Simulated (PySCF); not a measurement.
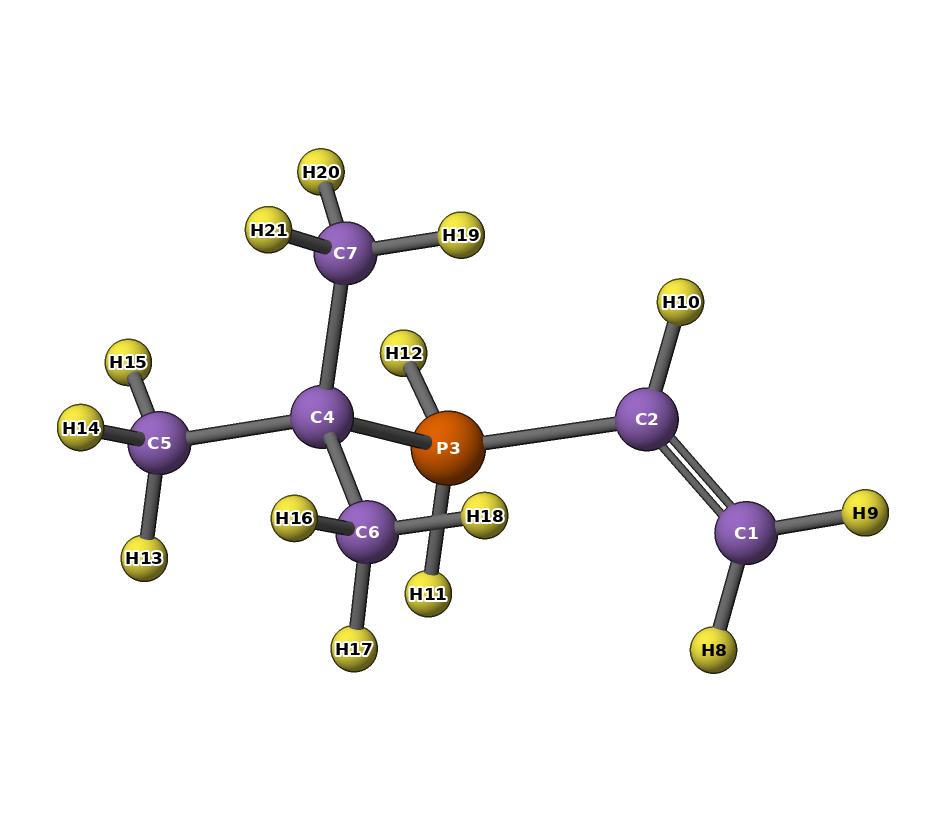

The questions are on Hirshfeld charges. The species has charge +1 and is a spin singlet. Computed geometry: GFN2-xTB optimisation. No frequency run is at hand to confirm it as a minimum. Method: PBE0/pcSseg-1, gas phase (PySCF 2.14.0).

Q: Which atom carries the highest charge (most positive or least negative)?

A: P3 (0.45 e).

Q: And the lowest?

A: C6 (−0.11 e).

Give the Hirshfeld charges atom by atom.

```
atom  value (e)
  C1       0.00
  C2      −0.07
  P3       0.45
  C4       0.01
  C5      −0.10
  C6      −0.11
  C7      −0.10
  H8       0.08
  H9       0.10
 H10       0.08
 H11       0.06
 H12       0.06
 H13       0.06
 H14       0.07
 H15       0.06
 H16       0.07
 H17       0.05
 H18       0.05
 H19       0.05
 H20       0.05
 H21       0.07
```

The geometry is semi-empirical. Around P such bond lengths and angles can be off by a tenth of an ångström or more and by several degrees, and values that hang on the shape move with them.

Time and hardware: the PBE0/pcSseg-1 NMR shielding run behind this (21 atoms in its input) took 34 s (wall time) on one thread of Intel Xeon Platinum 8375C, with a peak memory of 0.87 GiB. The host was shared with other jobs.
